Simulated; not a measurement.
# Layer-resolved density of states of eight layers of NaH(001)

The density of states of eight layers of NaH(001), projected onto the atoms of each layer (PBE, 8 × 8 k-points in the plane). Symbols along the top name the layers, the dashed line is the valence edge. The brightest or darkest 1 % of values share one colour.

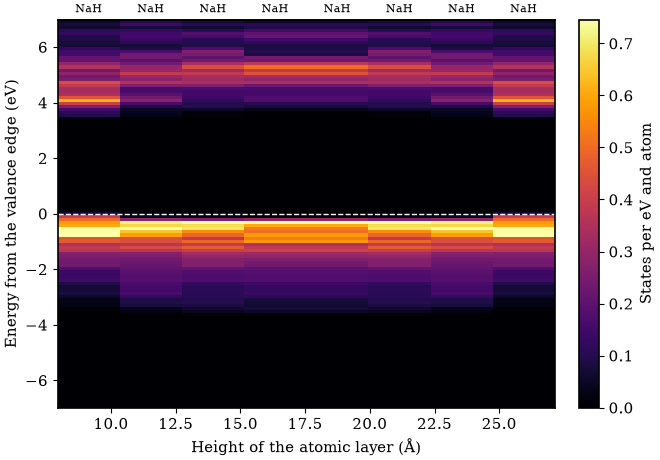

On this mesh of k-points the gap is 3.36 eV, and no layer has states in it.

Unless a measurement is named, the values are calculated.

Cost of the run (SCF and DOS, PBE, NaH, 16 atoms, k-mesh 8×8×1, cutoff 420 eV): 8.4 s of wall time on 8 threads of Arm Neoverse N1, shared host.
